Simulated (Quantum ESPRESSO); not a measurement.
# Dipole at the next field: honeycomb GeS, 2 layers, AA stacking

**Set-up.** Quantum ESPRESSO 7.5, RPBE, GBRV ultrasoft, PBE files; sawtooth field along the normal with dipole correction, ions clamped, threshold 1e-9 Ry; cell area 10.502 Å².

```
field (V/Å)  dipole (e Å a cell)
          0              0.08773
        0.1              0.13181
        0.2              0.17584
```

To predict: What is the dipole at 0.3 V/Å, and what electrostatic thickness 4πα/A follows from the rows?

**Fit.** The slope is (0.17584 − (0.08773))/0.2 = 0.4405 e Å²/V, so 4πα/A = 180.95 × 0.4405/10.502 = 7.59 Å. Linear response gives p = 0.08773 + 0.4405 × (0.3) = 0.21989 e Å; a parabola through the three rows gives 0.21982.

**The withheld run.** p = 0.21973 e Å. The line misses by 0.1 % of the induced dipole and the parabola by 0.1 %. The response is linear over this range.

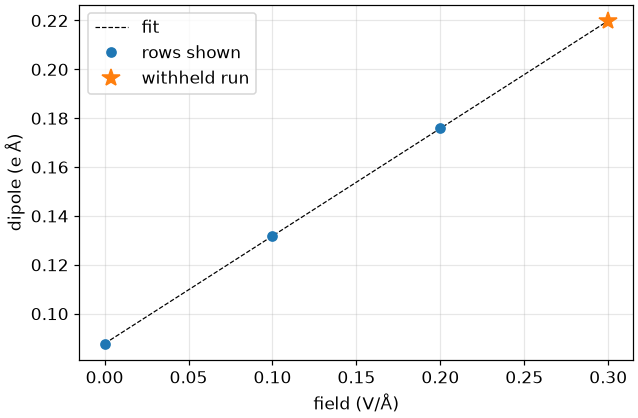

The rows shown, the fit and the withheld run.

**Limits.** Electrons alone respond; local and semilocal functionals tend to overscreen.

Wall times in the study that this comes from, which may hold more runs than are used here (Quantum ESPRESSO's pw.x, SCF, RPBE, GeS, 4 atoms, k-mesh 12×12×1, cutoff 40 Ry): 4 runs, 72 s to 1.8 min each, on 4 MPI ranks of Arm Neoverse V1, shared host.

[Logs are printed without paths, hosts, clocks, repeated set-up lines and the standing remarks that a program may print on its own settings, such as how far it seeks lower states.]
